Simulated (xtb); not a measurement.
# CH6SbSi (SMILES [CH3][Sb][SiH3]) at 3 levels

Wanted: a comparison of 3 runs (GFN-FF, GFN2-xTB, GFN1-xTB) of CH6SbSi. 

The results are computed with xtb 6.7.1.

5 further runs of the same task are left out: 5 set aside as unsound or not needed.

**1. The system as given**

The species is CH6SbSi (9 atoms), meant as a doublet with charge 0. SMILES: `[CH3][Sb][SiH3]`. The coordinates come from a PBE0-D4/def2-TZVP relaxation.

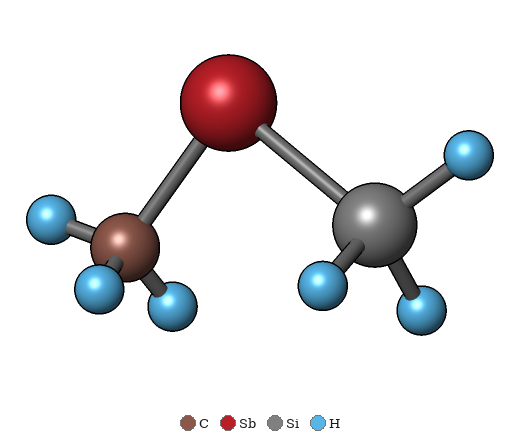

Viewed from a chosen angle; carbon brown, antimony red, silicon grey, hydrogen blue.

**2. Energy and gradient at GFN-FF (run 1)**

File .CHRG:

```
0
```

File .UHF:

```
1
```

File start.xyz:

```xyz
9

C     -0.835300     1.071300    -1.062800
Sb     1.282800     0.631200    -0.888400
Si     0.872400    -1.041300     1.012200
H     -1.383500     0.161800    -1.310500
H     -0.980100     1.808900    -1.851100
H     -1.210600     1.468800    -0.119300
H      2.151900    -1.642700     1.474500
H     -0.029500    -2.137500     0.558000
H      0.220400    -0.366700     2.170300
```

On the command line:

```sh
$ xtb start.xyz --grad --gfnff > out.txt 2> xtb.err
```

What it wrote:

```text
* xtb version 6.7.1
[...]
         ::                     SUMMARY                     ::
         :::::::::::::::::::::::::::::::::::::::::::::::::::::
         :: total energy              -0.911759685355 Eh    ::
         :: gradient norm              0.026177740397 Eh/a0 ::
         ::.................................................::
         :: bond energy               -0.955216012199 Eh    ::
         :: angle energy               0.014707710626 Eh    ::
         :: torsion energy             0.000276779146 Eh    ::
         :: repulsion energy           0.034931727197 Eh    ::
         :: electrostat energy        -0.002035599080 Eh    ::
         :: dispersion energy         -0.004369221832 Eh    ::
         :: HB energy                  0.000000000000 Eh    ::
         :: XB energy                  0.000000000000 Eh    ::
         :: bonded atm energy         -0.000055069213 Eh    ::
         :: external energy            0.000000000000 Eh    ::
         :: add. restraining           0.000000000000 Eh    ::
         :: total charge               0.000000000000 e     ::
[...]
molecular dipole:
                 x           y           z       tot (Debye)
 q only:        0.098       0.068      -0.089       0.377
           -------------------------------------------------
          | TOTAL ENERGY               -0.911759685355 Eh   |
          | GRADIENT NORM               0.026177740397 Eh/α |
           -------------------------------------------------
########################################################################
[WARNING] Runtime exception occurred
-1- gfnff_setup: Could not read topology file.
########################################################################
[...]
```

Standard error:

```text
normal termination of xtb
```

It took 0.031 s on 1 thread of Intel Xeon Platinum 8259CL at 2.50GHz (Skylake/Cascade Lake), shared host.

**3. Energy and gradient at GFN2-xTB (run 2)**

File coord:

```
$coord
     -1.578488231900      2.024463597312     -2.008400925252  c
      2.424140672670      1.192795129864     -1.678832689118  sb
      1.648597071124     -1.967771813573      1.912780783346  si
     -2.614436093420      0.305757686964     -2.476486086322  h
     -1.852120574746      3.418325586836     -3.498072029295  h
     -2.287702446472      2.775629731850     -0.225444326668  h
      4.066501647582     -3.104253104923      2.786401170761  h
     -0.055746920676     -4.039289591388      1.054467177541  h
      0.416495637868     -0.692962569900      4.101272608275  h
$end
```

On the command line:

```sh
$ xtb coord -u 1 --grad --json --parallel 1 | tee xtb.out
```

What it wrote:

```text
* xtb version 6.7.1
[...]
          :  # basis functions                  30          :
[...]
          :  # electrons                        19          :
[...]
          :  Hamiltonian                  GFN2-xTB          :
[...]
          :  net charge                          0          :
          :  unpaired electrons                  1          :
[...]
   *** convergence criteria satisfied after 14 iterations ***
[...]
         ::                     SUMMARY                     ::
         :::::::::::::::::::::::::::::::::::::::::::::::::::::
         :: total energy              -9.109794546278 Eh    ::
         :: gradient norm              0.018409573793 Eh/a0 ::
         :: HOMO-LUMO gap              2.737769840598 eV    ::
         ::.................................................::
         :: SCC energy                -9.189942947011 Eh    ::
         :: -> isotropic ES            0.013676263552 Eh    ::
         :: -> anisotropic ES          0.002470510280 Eh    ::
         :: -> anisotropic XC          0.005246699358 Eh    ::
         :: -> dispersion             -0.005748573493 Eh    ::
         :: repulsion energy           0.080148400732 Eh    ::
         :: add. restraining           0.000000000000 Eh    ::
         :: total charge              -0.000000000000 e     ::
         :::::::::::::::::::::::::::::::::::::::::::::::::::::
[...]
        10        1.0000           -0.2966796              -8.0731 (HOMO)
        11                         -0.1960684              -5.3353 (LUMO)
[...]
          | TOTAL ENERGY               -9.109794546278 Eh   |
          | GRADIENT NORM               0.018409573793 Eh/α |
          | HOMO-LUMO GAP               2.737769840598 eV   |
           -------------------------------------------------
[...]
```

Standard error:

```text
normal termination of xtb
```

Wall time 0.043 s (1 thread of Intel Xeon Platinum 8259CL at 2.50GHz (Skylake/Cascade Lake), shared host).

**4. Energy and gradient at GFN1-xTB (run 3)**

.CHRG is that of step 2.

.UHF is that of step 2.

File start.xyz:

```xyz
9
start
C     -0.83530000     1.07130000    -1.06280000
Sb     1.28280000     0.63120000    -0.88840000
Si     0.87240000    -1.04130000     1.01220000
H     -1.38350000     0.16180000    -1.31050000
H     -0.98010000     1.80890000    -1.85110000
H     -1.21060000     1.46880000    -0.11930000
H      2.15190000    -1.64270000     1.47450000
H     -0.02950000    -2.13750000     0.55800000
H      0.22040000    -0.36670000     2.17030000
```

On the command line:

```sh
$ xtb start.xyz --grad --json --gfn 1 | tee xtb.out
```

What it wrote:

```text
* xtb version 6.7.1
[...]
          :  # basis functions                  36          :
[...]
          :  # electrons                        19          :
[...]
          :  Hamiltonian                  GFN1-xTB          :
[...]
          :  net charge                          0          :
          :  unpaired electrons                  1          :
[...]
   *** convergence criteria satisfied after 11 iterations ***
[...]
         ::                     SUMMARY                     ::
         :::::::::::::::::::::::::::::::::::::::::::::::::::::
         :: total energy              -9.660880319731 Eh    ::
         :: gradient norm              0.029074987260 Eh/a0 ::
         :: HOMO-LUMO gap              3.386488992259 eV    ::
         ::.................................................::
         :: SCC energy                -9.740032105551 Eh    ::
         :: -> electrostatic           0.008729264993 Eh    ::
         :: repulsion energy           0.082179704588 Eh    ::
         :: dispersion energy         -0.003027918768 Eh    ::
         :: halogen bond corr.         0.000000000000 Eh    ::
         :: add. restraining           0.000000000000 Eh    ::
         :: total charge              -0.000000000000 e     ::
         :::::::::::::::::::::::::::::::::::::::::::::::::::::
[...]
        10        1.0000           -0.3415587              -9.2943 (HOMO)
        11                         -0.2171075              -5.9078 (LUMO)
[...]
          | TOTAL ENERGY               -9.660880319731 Eh   |
          | GRADIENT NORM               0.029074987260 Eh/α |
          | HOMO-LUMO GAP               3.386488992259 eV   |
           -------------------------------------------------
[...]
```

Standard error:

```text
normal termination of xtb
```

It took 0.043 s on 1 thread of Intel Xeon Platinum 8259CL at 2.50GHz (Skylake/Cascade Lake), shared host.

**5. Overview of the runs**

```
run     level  energy (Eh)  dipole moment (D)  dispersion energy (kJ/mol)  largest force (eV/Å)  wall time
  1    GFN-FF    -0.911760               0.38                      -11.47                 0.851    0.031 s
  2  GFN2-xTB    -9.109795               0.22                      -15.09                 0.480    0.043 s
  3  GFN1-xTB    -9.660880               2.23                       -7.95                 0.798    0.043 s
```

**6. Summary of results**

```
                          quantity         value
               run 3: total energy   -9.66088 Eh
              run 3: dipole moment        2.23 D
run 3: HOMO energy (partly filled)      -9.29 eV
                run 3: LUMO energy      -5.91 eV
          run 3: dispersion energy  -7.95 kJ/mol
   run 3: largest force on an atom    0.798 eV/Å
```

In words: The dipole moment (its size) runs from 0.22 D (GFN2-xTB) to 2.23 D (GFN1-xTB). Force-field and semi-empirical energies have zeros of their own, so their totals don't compare. All runs together took 0.12 s, the longest 0.043 s.
